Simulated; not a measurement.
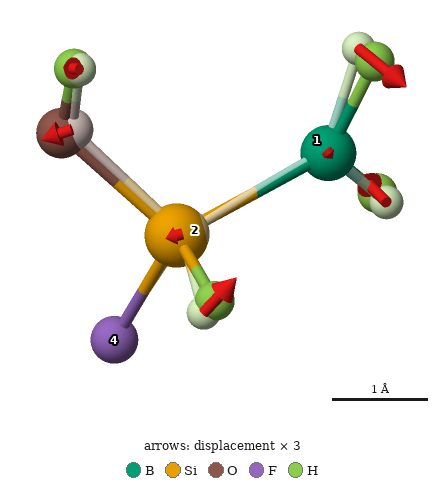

A relaxation of BSiH₄OF. The starting structure is drawn faded, the final one solid; red arrows show the displacements, 3 times their true length. The two geometries are superimposed by the best rigid fit.

The picture is a ball-and-stick view, seen at a tilt.

The run was meant to prepare an end point of a later path (torsion) calculation, from a guessed geometry; whether the relaxed structure still is that end point isn't judged here.

Level of theory: RKS BHLYP-D4/6-31G*. Settings: no spin polarisation; force threshold 0.015 eV/Å; at most 40 steps.

Q: Which element moves most?

A: Hydrogen: up to 0.29 Å, against 0.12 Å for oxygen.

Q: Describe the change and its energy.

A: An H atom moves most after the best rigid fit: 0.29 Å. By element the largest moves are H 0.29 Å, O 0.12 Å, Si 0.06 Å, B 0.04 Å, F 0.02 Å. Among the contacts that change: B–Si 1.947 → 2.013 Å, F–Si 1.633 → 1.596 Å, O–Si 1.628 → 1.645 Å, B–H 1.169 → 1.187 Å. Bond angles that change, for instance: B–Si–H 119.5° → 110.4°, F–Si–H 99.4° → 107.3°, Si–O–H 121.9° → 118.8°. The energy falls by 3.85 kcal/mol in 11 accepted moves (12 points after the start). Largest force component: 1.9 eV/Å at the start, 0.0076 eV/Å at the end. The line search rejected the trial step at point 10 of the run, counted from 0.

Cost: the BHLYP-D4/6-31G* relaxation behind this (8 atoms in its input) took 66 s (wall time) on one thread of Arm Neoverse N1, with a peak memory of 0.16 GiB. Launch command: `dft run input.yaml --threads 1 --pin off --max-ram 2048MiB --backend cpu --events-out ev --progress --plain --runs-dir out`. The host was shared, so the time is rough. The program was a development build.
